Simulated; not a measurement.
**The stack of 1T-PtSe2 under 1T-ZrS2, shifted by a third of the diagonal between two gates**

Aim: screening and gap of the neutral stack of 1T-PtSe2 under 1T-ZrS2, shifted by a third of the diagonal between oppositely charged gates.

Program: an electronic-structure code. Level of theory: plane-wave DFT, PBE-D3(BJ), built-in PAW, in the first sound run; inputs show where later runs differ. Results are calculated unless marked as measured.

## (1) Starting point

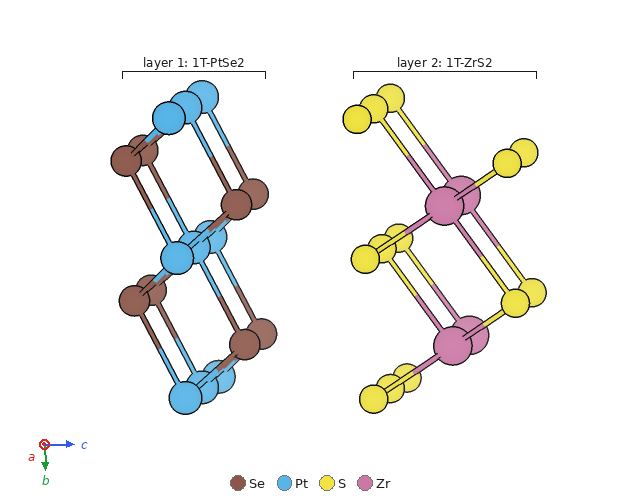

Start, viewed from the side, with the c axis across the page; selenium brown, platinum blue, sulfur yellow, zirconium pink. 2×2×1 cells are drawn. Bonds to atoms that aren't drawn are left out. Some periodic images of atoms are drawn too.

The cell holds 6 atoms: 2 Se, 1 Pt, 2 S and 1 Zr. Its edges and angles: a = 3.715 Å, b = 3.715 Å, c = 26.469 Å, α = 90.0°, β = 90.0°, γ = 120.0°. Regions: layer 1: 1T-PtSe2, 3 atoms (2 Se and 1 Pt); layer 2: 1T-ZrS2, 3 atoms (2 S and 1 Zr). Vacuum lies along c.

## (2) Relaxation

The starting cell is a guess, so the in-plane lattice and the atoms are relaxed first, with the slab cut off from its images along the normal. The program lengthens the vector along the normal by itself, so c and the volume that it reports differ from the typed ones.

input.yaml

```yaml
crystal:
  lattice:
    - [3.715, 0.0, 0.0]
    - [-1.8575, 3.2172843751, 0.0]
    - [0.0, 0.0, 26.4685219257]
  atoms:
    - { symbol: Se, position: [0.6666666667, 0.3333333333, 0.3400265427] }
    - { symbol: Pt, position: [0.0, 0.0, 0.3828645561] }
    - { symbol: Se, position: [0.3333333333, 0.6666666667, 0.4257025695] }
    - { symbol: S, position: [0.0, 0.0, 0.5409337868] }
    - { symbol: Zr, position: [0.3333333333, 0.6666666667, 0.6004536221] }
    - { symbol: S, position: [0.6666666667, 0.3333333333, 0.6599734573] }
  periodic: [true, true, false]
kpoints:
  mp_grid: { grid: [12, 12, 1] }
hamiltonian:
  xc: pbe
  dispersion: d3bj
scf:
  occupations: { method: fermi_dirac, width: 0.05 }
  convergence: { dr2_threshold: 1.0e-09 }
relax:
  f_tol: 0.004
  max_steps: 90
  cell: {}
output:
  write_potential: true
  write_density: true
  volumetric_format: npy
```

Launch:

```bash
dft run input.yaml --threads 4 --pin off --max-ram 6144MiB --backend cpu --events-out ev --progress --plain --runs-dir out
```

Numbers of over 12 decimals in the logs are rounded to 6 here.

The program printed:

```text
Warning: crystal.periodic: the lattice vector that does not repeat stood 0.000° off the slab's normal, 26.469 Å along it as the deck builds it. The run solves the slab on a vector along the normal, 40.737 Å long, with every atom where it was (on the deck's vector they left 18.00 Å outside them, and the widest stretch free of ions among them is 3.05 Å). A fractional position that the run reports is one of the run's ce [...]
Warning: relax.cell: scf.convergence.dr2_threshold = 1e-9 eV is looser than the 1.7590855932e-10 eV advised for a relaxation that steers and ends on the stress (1e-10 eV for each atom of the cell: 6, times the square of relax.cell.stress_2d_tol = 0.05 N/m over 18.5 Å (the atoms' height at the walk's start and 5 Å past either face), 2.707e-2 GPa, over a crystal's default 0.05). What an SCF threshold leaves in a stress goes as its square root, and in the free energy as the threshold itself, and one threshold admits the most on a small cell: [figures from the program's tests cut] Set scf.convergence.dr2_threshold to 1.7590855932e-10 eV or tighter. [rest of the remark cut]
crystal.periodic: the lattice vector that does not repeat stood 0.000° off the slab's normal, 26.469 Å along it as the deck builds it. The run solves the slab on a vector along the normal, 40.737 Å long, with every atom where it was (on the deck's vector they left 18.00 Å outside them, and the widest stretch free of ions among them is 3.05 Å). A fractional position that the run reports is one of the run's cell, which [...]
Engine: dft, aarch64-unknown-linux-gnu
Pseudopotentials: kind: paw
Pseudopotential: Se, paw, valence charge 16, recommended cutoff 420 eV (normal), Se.paw
Pseudopotential: Pt, paw, valence charge 18, recommended cutoff 420 eV (normal), Pt.paw
Pseudopotential: S, paw, valence charge 6, recommended cutoff 420 eV (normal), S.paw
Pseudopotential: Zr, paw, valence charge 12, recommended cutoff 420 eV (normal), Zr.paw
Functional definition: PBE
  parameter kappa = 0.804
  parameter beta = 0.066725
  exchange = pbe_x(kappa = kappa, mu = beta*pi^2/3)
  correlation = pbe_c(beta = beta)
Crystal: 6 atoms, lattice volume = 486.898 Å³
Basis set: ecut = 420 eV, 9581 PW (Γ), exchange–correlation on 50×50×576 points (8 copies of the dense FFT grid, shifted against one another)
Bands: 45, of which v1, the nominal top of the filled ones, is band 37 counted from 1 (36 counted from 0)
Symmetry: 6 space group operations
Space group: P3m1 (ITA 156), of the structure as read, at distance tolerance 7.9e-5 Å
k-points: 19 of 144 (time reversal used)
Non-local potential: Se, projectors of the file, l = 0: 2, l = 1: 2, l = 2: 3, l = 3: 1
Non-local potential: Pt, projectors of the file, l = 0: 3, l = 1: 2, l = 2: 2, l = 3: 1
Non-local potential: S, projectors of the file, l = 0: 2, l = 1: 2, l = 2: 2
Non-local potential: Zr, projectors of the file, l = 0: 3, l = 1: 2, l = 2: 2, l = 3: 2
PAW form: soft (Blöchl's): semilocal exchange-correlation on the pseudo side does not see the compensation charge
PAW one-centre angular grid: Se, 590 points (default); XC on 64 Gauss nodes
PAW one-centre angular grid: Pt, 590 points (default); XC on 64 Gauss nodes
PAW one-centre angular grid: S, 110 points (default); XC on 64 Gauss nodes
PAW one-centre angular grid: Zr, 590 points (default); XC on 64 Gauss nodes
Initial density: superposition of atomic densities (neutral atoms: chi_scale 0, normalization atom), corrected by the library's trained network
Initial wavefunctions: pseudopotential atomic-orbital guess
Functional: x = pbe(κ = 0.804, μ = 0.219515), c = pbe(β = 0.066725)
SCF iter   1: F=—  HF=-29456.250018 eV  |F-HF|=—  |Δ(HF+E_count)|=         —  Δρ=1.53e-3  dr2=1.35e-1  ethr=1.77e-3  ⟨swp⟩=14.7  Hψ=5352  notcnv=0
preconditioner: auto → Resta (q_TF=auto, 1.993 Å⁻¹)  ε∞=2.6  [insulator: Δε(μ)=0.805 eV  Ē_g=8.313 eV  σ=0.050 eV  W_gap=1.00  n_scr=54 (ndim 8)  ℏωp=10.4 eV  f_vac=0.708  D(μ)=0.00/eV (n_scr^D=0)  ε∞_Penn≈2.6  vacuum switching on, ρ_ref=5.0e-3 e/Å³]
SCF iter   2: F=—  HF=-29456.244822 eV  |F-HF|=—  |Δ(HF+E_count)|=   5.20e-3  Δρ=1.87e-3  dr2=2.83e-1  ethr=1.82e-4  ⟨swp⟩=3.8  Hψ=1914  notcnv=0  defer=29
preconditioner: auto → LDOS  [metal: Δε(μ)=0.055 eV  Ē_g=8.137 eV  σ=0.050 eV  W_gap=0.25  n_scr=54 (ndim 8)  ℏωp=10.4 eV  f_vac=0.708  D(μ)=1.35/eV (n_scr^D=8)  β→1.0]
SCF iter   3: F=—  HF=-29456.230662 eV  |F-HF|=—  |Δ(HF+E_count)|=   1.42e-2  Δρ=7.10e-4  dr2=1.21e-2  ethr=1.82e-4  ⟨swp⟩=2.3  Hψ=1095  notcnv=0  defer=29
SCF iter   4: F=—  HF=-29456.230563 eV  |F-HF|=—  |Δ(HF+E_count)|=   9.92e-5  Δρ=6.17e-4  dr2=1.23e-2  ethr=1.64e-5  ⟨swp⟩=3.0  Hψ=1731  notcnv=0  defer=30
SCF iter   5: F=—  HF=-29456.229270 eV  |F-HF|=—  |Δ(HF+E_count)|=   1.29e-3  Δρ=1.86e-4  dr2=1.44e-3  ethr=1.64e-5  ⟨swp⟩=2.5  Hψ=1224  notcnv=0  defer=30
SCF iter   6: F=—  HF=-29456.229161 eV  |F-HF|=—  |Δ(HF+E_count)|=   1.08e-4  Δρ=8.79e-5  dr2=1.43e-4  ethr=1.95e-6  ⟨swp⟩=2.8  Hψ=1305  notcnv=0  defer=30
SCF iter   7: F=—  HF=-29456.229152 eV  |F-HF|=—  |Δ(HF+E_count)|=   9.42e-6  Δρ=3.50e-5  dr2=3.66e-5  ethr=1.94e-7  ⟨swp⟩=2.9  Hψ=1309  notcnv=0  defer=30
SCF iter   8: F=—  HF=-29456.229117 eV  |F-HF|=—  |Δ(HF+E_count)|=   3.46e-5  Δρ=1.36e-5  dr2=1.14e-6  ethr=4.94e-8  ⟨swp⟩=2.7  Hψ=1227  notcnv=0  defer=30
SCF iter   9: F=—  HF=-29456.229314 eV  |F-HF|=—  |Δ(HF+E_count)|=   1.97e-4  Δρ=5.59e-6  dr2=2.55e-7  ethr=1.55e-9  ⟨swp⟩=3.3  Hψ=1897  notcnv=0  defer=30
SCF iter  10: F=—  HF=-29456.229314 eV  |F-HF|=—  |Δ(HF+E_count)|=   2.03e-7  Δρ=2.01e-6  dr2=3.88e-8  ethr=3.45e-10  ⟨swp⟩=3.1  Hψ=1468  notcnv=0  defer=30
SCF iter  11: F=—  HF=-29456.229314 eV  |F-HF|=—  |Δ(HF+E_count)|=   3.90e-8  Δρ=1.24e-6  dr2=1.42e-8  ethr=5.24e-11  ⟨swp⟩=2.9  Hψ=1456  notcnv=0  defer=30
SCF iter  12: F=-29456.229314 eV  HF=-29456.229314 eV  |F-HF|=4.84e-9  |Δ(HF+E_count)|=   1.78e-9  Δρ=4.38e-7  dr2=8.64e-10  ethr=1.35e-12  ⟨swp⟩=10.2  Hψ=6907  notcnv=0
SCF 1 converged in 12 iterations: F = -29456.229314 eV  dr2 = 8.64e-10
  greatest PAW one-centre occupation: 1.000 electrons in one spin orbital (limit 2), on the Pt atom at site 1 (counted from 0), in its partial waves of l = 0
relax step   1: F+E_penalty+E_count = -29456.22931444 eV  Δ(F+E_penalty+E_count) = +0.000e0 eV  max|allowed force component| = 2.463e0 eV/Å  Δτ_max = 0.0000 Å  P = +2.771 N/m  Ω = 486.898 Å³  fix = [c, alpha, beta]  reactions: c +0.000 N/m  (12 SCF iters, accepted)
Crystal: 6 atoms, lattice volume = 485.843 Å³
[...]
SCF iter   9: F=—  HF=-29456.871611 eV  |F-HF|=—  |Δ(HF+E_count)|=   1.94e-4  Δρ=4.61e-6  dr2=1.43e-7  ethr=1.48e-9  ⟨swp⟩=2.9  Hψ=1578  notcnv=0  defer=33
SCF iter  10: F=—  HF=-29456.871611 eV  |F-HF|=—  |Δ(HF+E_count)|=   6.78e-8  Δρ=1.75e-6  dr2=7.15e-8  ethr=1.93e-10  ⟨swp⟩=2.9  Hψ=1537  notcnv=0  defer=33
SCF iter  11: F=—  HF=-29456.871611 eV  |F-HF|=—  |Δ(HF+E_count)|=   1.72e-8  Δρ=6.65e-7  dr2=5.98e-9  ethr=9.66e-11  ⟨swp⟩=2.1  Hψ=1061  notcnv=0  defer=33
SCF iter  12: F=—  HF=-29456.871611 eV  |F-HF|=—  |Δ(HF+E_count)|=   5.36e-9  Δρ=2.22e-7  dr2=1.59e-9  ethr=8.09e-12  ⟨swp⟩=2.8  Hψ=1385  notcnv=0  defer=33
SCF iter  13: F=-29456.871611 eV  HF=-29456.871611 eV  |F-HF|=8.00e-11  |Δ(HF+E_count)|=   1.35e-9  Δρ=1.81e-7  dr2=5.14e-10  ethr=1.35e-12  ⟨swp⟩=10.5  Hψ=5852  notcnv=0
SCF 3 converged in 13 iterations: F = -29456.871611 eV  dr2 = 5.14e-10
relax step   3: F+E_penalty+E_count = -29456.87161149 eV  Δ(F+E_penalty+E_count) = +1.339e-2 eV  max|allowed force component| = 3.383e-1 eV/Å  Δτ_max = 0.1997 Å  P = -0.032 N/m  Ω = 474.741 Å³  energy of the carried Pulay correction = +4.936e-4 eV  fix = [c, alpha, beta]  (13 SCF iters, rejected (line search))
[...]
relax step   4: F+E_penalty+E_count = -29456.90208467 eV  Δ(F+E_penalty+E_count) = -1.708e-2 eV  max|allowed force component| = 5.464e-2 eV/Å  Δτ_max = 0.0404 Å  P = -0.378 N/m  Ω = 478.025 Å³  energy of the carried Pulay correction = +3.591e-4 eV  fix = [c, alpha, beta]  reactions: c -0.000 N/m  (15 SCF iters, accepted)
[...]
relax step   5: F+E_penalty+E_count = -29456.90287985 eV  Δ(F+E_penalty+E_count) = -7.952e-4 eV  max|allowed force component| = 1.201e-2 eV/Å  Δτ_max = 0.0123 Å  P = +0.060 N/m  Ω = 476.793 Å³  energy of the carried Pulay correction = +4.094e-4 eV  fix = [c, alpha, beta]  reactions: c +0.000 N/m  (11 SCF iters, accepted)
[...]
relax step   6: F+E_penalty+E_count = -29456.90301199 eV  Δ(F+E_penalty+E_count) = -1.321e-4 eV  max|allowed force component| = 7.205e-3 eV/Å  Δτ_max = 0.0115 Å  P = +0.021 N/m  Ω = 477.112 Å³  energy of the carried Pulay correction = +3.964e-4 eV  fix = [c, alpha, beta]  reactions: c +0.000 N/m  (10 SCF iters, accepted)
[...]
relax step   7: F+E_penalty+E_count = -29456.90301450 eV  Δ(F+E_penalty+E_count) = -2.510e-6 eV  max|allowed force component| = 3.415e-3 eV/Å  Δτ_max = 0.0020 Å  P = +0.001 N/m  Ω = 477.186 Å³  energy of the carried Pulay correction = +3.933e-4 eV  fix = [c, alpha, beta]  reactions: c +0.000 N/m  (9 SCF iters, accepted)
Initial wavefunctions: pseudopotential atomic-orbital guess (no wavefunctions were taken with the density)
iter 1 solved again at ethr=8.11e-8 eV; its pass at ethr=3.10e-3 eV (dr2=6.00e-5 eV) is discarded
SCF iter   1: F=—  HF=-29456.902428 eV  |F-HF|=—  |Δ(HF+E_count)|=         —  Δρ=1.49e-5  dr2=1.66e-7  ethr=8.11e-8  ⟨swp⟩=6.2  Hψ=9092  notcnv=0
SCF iter   2: F=—  HF=-29456.902630 eV  |F-HF|=—  |Δ(HF+E_count)|=   2.02e-4  Δρ=7.37e-6  dr2=3.86e-8  ethr=2.25e-10  ⟨swp⟩=3.9  Hψ=2316  notcnv=0
SCF iter   3: F=—  HF=-29456.902630 eV  |F-HF|=—  |Δ(HF+E_count)|=   4.14e-8  Δρ=1.36e-6  dr2=1.49e-8  ethr=5.21e-11  ⟨swp⟩=2.8  Hψ=1636  notcnv=0
SCF iter   4: F=—  HF=-29456.902630 eV  |F-HF|=—  |Δ(HF+E_count)|=   2.05e-9  Δρ=8.57e-7  dr2=2.43e-8  ethr=2.01e-11  ⟨swp⟩=2.9  Hψ=1412  notcnv=0
SCF iter   5: F=—  HF=-29456.902630 eV  |F-HF|=—  |Δ(HF+E_count)|=   1.29e-9  Δρ=3.99e-7  dr2=3.73e-9  ethr=2.01e-11  ⟨swp⟩=1.5  Hψ=916  notcnv=0
SCF iter   6: F=-29456.902630 eV  HF=-29456.902630 eV  |F-HF|=4.73e-10  |Δ(HF+E_count)|=  1.16e-10  Δρ=1.50e-7  dr2=1.78e-10  ethr=1.35e-12  ⟨swp⟩=13.2  Hψ=6596  notcnv=0
SCF 8 converged in 6 iterations: F = -29456.902630 eV  dr2 = 1.78e-10
relax step   8: F+E_penalty+E_count = -29456.90263012 eV  Δ(F+E_penalty+E_count) = +3.844e-4 eV  max|allowed force component| = 3.418e-3 eV/Å  Δτ_max = 0.0000 Å  P = +0.000 N/m  Ω = 477.186 Å³  fix = [c, alpha, beta]  reactions: c +0.000 N/m  stress off target by 2.80e-4 N/m on what of the cell is left free  SCF on the basis re-selected at this cell (its energy is not comparable with the rows above)  (6 SCF iters)
basis re-selected at this cell: Δ(F+E_penalty+E_count) = +3.844e-4 eV, ΔP = -0.001 N/m vs the last step (what re-selecting the basis moved, of the pressure what is left beyond the Pulay correction that the steps carried, after the strain that the cell walked since its last selection, with what the two solves' SCF thresholds leave and, on support functions, any second-order correction that the steps lacked; it is no m [...]
WARN: The output density's exchange-correlation potential varies sharply where the density is thin. Do not read a vacuum level from v_tot or v_xc, or from such a field of the output density. On a cell that repeats whose density bears no net charge and no dipole along the vacuum's axis use v_es (v_loc + v_h of the components); under efield.dipole_correction with no amplitude use v_es + v_field, which holds any externa [...]
SCF converged after 6 iterations
Free energy (F): -29456.902630 eV
Harris-Foulkes:  -29456.902630 eV  (|F-HF|=4.73e-10)
Internal energy: -29456.901720 eV  (E = F + TS)
E sigma→0 (E₀):  -29456.902175 eV
Entropy (-TS):   -0.000910 eV (-0.152 meV/atom)
Fermi energy:    -5.388821 eV
--- Per-component energies (eV) ---
  E_band       = -2336.001613
  E_kinetic    = 1420.773847
  E_local      = -300722.980783  (includes V_loc(G=0)·N_el)
  E_nonlocal   = -856.359775
  E_hartree    = 149315.402895
  E_xc         = -827.079468
  E_vxc        = -866.165273  (∫ρ·V_xc dr)
  E_paw        = -17431.483452  (= ΣΔE_a)
  E_vpaw       = 57.924508  (= ΣTr[D̂ρ^β])
  E_aug_tail   = -0.000940  (compensation charges beyond the density's cutoff)
  E_ewald      = 139646.804409
  E_disp       = -1.978454  (pairwise vdW)
  E_smearing   = -0.000910  (= −TS)
  E_closure    = -0.000000  (closes the sum)
  Σ components = -29456.902630   (vs F -29456.902630, Δ=0.00e0)
--- Forces (eV/Å), atoms counted from 1 ---
  atom   1  Se    -0.00000000     0.00000000    -0.00189574
  atom   2  Pt     0.00000000    -0.00000000     0.00341772
  atom   3  Se    -0.00000000    -0.00000000    -0.00165290
  atom   4  S      0.00000000     0.00000000     0.00089894
  atom   5  Zr     0.00000000     0.00000000    -0.00184265
  atom   6  S      0.00000000    -0.00000000     0.00107258
  max |Σ_I F_I| component: 2.05e-6 eV/Å
--- 2D stress c σ (N/m, compression-positive) ---
        0.000280      -0.000000       0.000000
       -0.000000       0.000280       0.000000
        0.000000       0.000000       0.000000
  P = ½ c Tr σ = 0.0003 N/m
--- Band table (eV; the first three rows and the last of 19) ---
  k-point 0: bands = [... 33 lower, -6.4257, -6.0229, -5.6904, -5.6904, -4.6998, -4.6998, -3.7173, -2.7350, ... 4 higher]
  k-point 1: bands = [... 33 lower, -6.6230, -6.0295, -5.6849, -5.6507, -4.6259, -4.4570, -3.6237, -3.2200, ... 4 higher]
  k-point 2: bands = [... 33 lower, -6.9335, -6.0057, -5.7521, -5.7104, -4.6722, -4.0495, -3.9801, -3.3166, ... 4 higher]
  k-point 18: bands = [... 33 lower, -7.9353, -7.7877, -6.7023, -6.6524, -4.0920, -4.0062, -3.8509, -3.2194, ... 4 higher]
  the weakly bound empty levels are not read free of the cell's end (no_gap_told)
--- Relaxed structure (7 steps of the walk, 6 accepted, 1 SCFs on fresh bases) ---
  F+E_penalty+E_count = -29456.90263012 eV   max|allowed force component| = 3.418e-3 eV/Å   (the final SCF, on the basis selected at the relaxed cell)
  cell:  # Å, volume = 477.1864 Å³
    - [3.677765, 0.0, 0]
    - [-1.838882, 3.185038, 0]
    - [0, 0, 40.737044]
  atoms:
    - { symbol: Se, position: [0.666667, 0.333333, 0.216558] }
    - { symbol: Pt, position: [1.1819350173118096e-18, 0, 0.249491] }
    - { symbol: Se, position: [0.333333, 0.666667, 0.282258] }
    - { symbol: S, position: [4.1956037815997344e-18, 0, 0.354052] }
    - { symbol: Zr, position: [0.333333, 0.666667, 0.389452] }
    - { symbol: S, position: [0.666667, 0.333333, 0.424895] }
```

Wall time 2.1 min (4 threads of Arm Neoverse V2, shared host); peak memory 1.1 GiB; 7.5 min of CPU time.

Relaxation path:

```csv
step,energy less that of the first step (eV),largest force component (eV/Å),volume (Å³)
1,0.0000,2.4631,486.90
2,-0.6557,0.2440,485.84
3,-0.6423,0.3383,474.74
4,-0.6728,0.0546,478.02
5,-0.6736,0.0120,476.79
6,-0.6737,0.0072,477.11
7,-0.6737,0.0034,477.19
8*,-0.6733,0.0034,477.19
```

Relaxation steps marked * repeat the geometry before them on a plane-wave basis chosen anew for their cell, so energy and pressure can jump there. Relaxation step 3 was tried and not accepted.

Forces are held to the 6 operations that the run works with; a distortion that breaks them can't arise in this run.

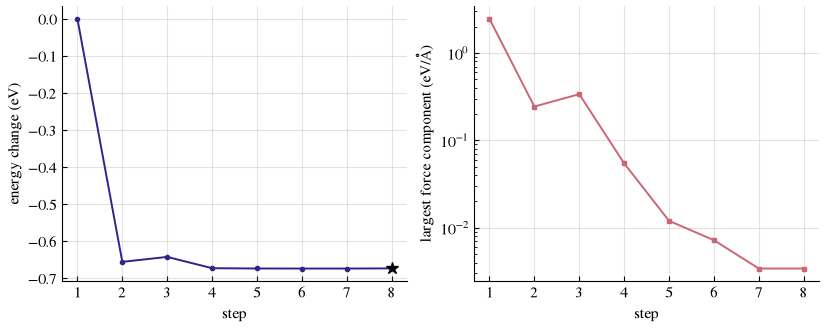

Energy and largest force along the relaxation. Stars mark steps on a basis chosen anew.

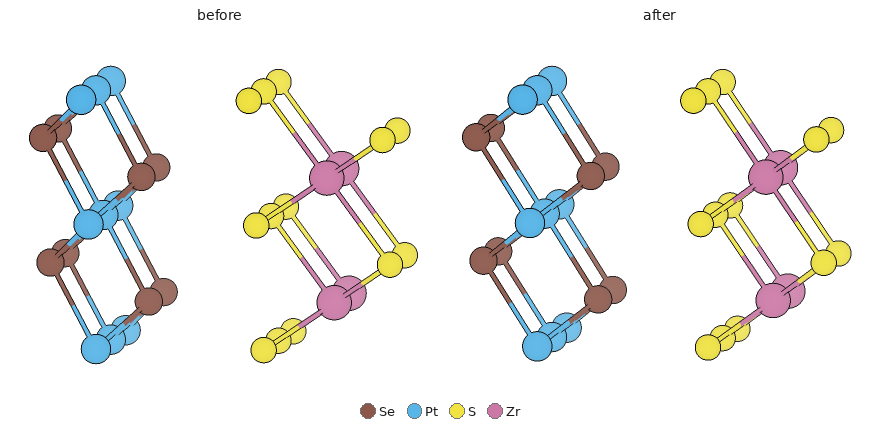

The structure before and after the relaxation, drawn at the same scale. Bonds to atoms that aren't drawn are left out.

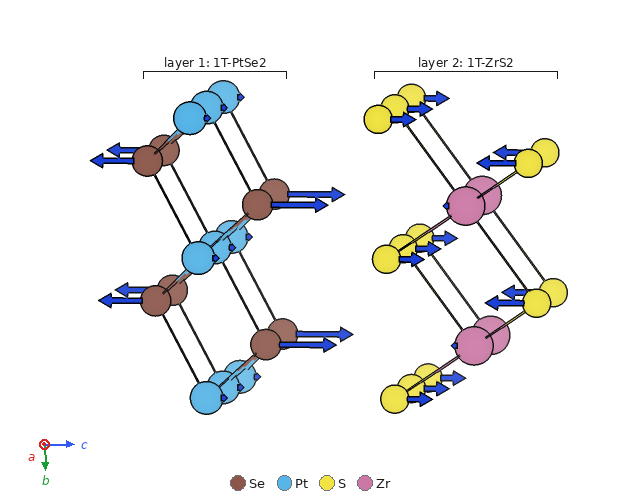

Displacements in the relaxation, exaggerated, measured against the changing cell; the longest in the cell stands for 0.23 Å. Bonds to atoms that aren't drawn are left out. 2×2×1 cells are drawn. Some periodic images of atoms are drawn too.

```csv
cell as run,before,after,change
a (Å),3.715,3.678,-1.0 %
b (Å),3.715,3.678,-1.0 %
```

The atoms that moved most (Å, along periodic axes as changes of fractional coordinates times the final cell, across vacuum about the mean position):

```csv
atom,dx,dy,dz,length
Se3,0.000,0.000,0.231,0.231
Se1,0.000,0.000,-0.178,0.178
S6,0.000,0.000,-0.160,0.160
S4,0.000,0.000,0.105,0.105
Pt2,0.000,0.000,0.030,0.030
Zr5,0.000,0.000,-0.028,0.028
```

Final coordinates:

```xyz
6
Lattice="3.6778 0.0000 0.0000 -1.8389 3.1850 0.0000 0.0000 0.0000 40.7370" Properties=species:S:1:pos:R:3
Se    1.8389    1.0617    8.8219
Pt    0.0000    0.0000   10.1635
Se    0.0000    2.1234   11.4984
S     0.0000    0.0000   14.4230
Zr    0.0000    2.1234   15.8651
S     1.8389    1.0617   17.3090
```

This step gave:

- energy at zero smearing: -29456.9022 eV

The lattice constant a goes from 3.715 to 3.678 Å.

(Part 1 of 3 ends here.)

[Logs are printed without paths, hosts, clocks, repeated set-up lines and the standing remarks that a program may print on its own settings, such as how far it seeks lower states.]

[Hosts, paths, dates, database ids (printed as entryN), source tags and the programs' standing remarks are cut or masked in the printed files.]

[Maps of the electrostatic potential energy from the program leave out the sawtooth potential of an applied field or a dipole correction, so their vacuum need not be flat; planar profiles and work functions include it.]
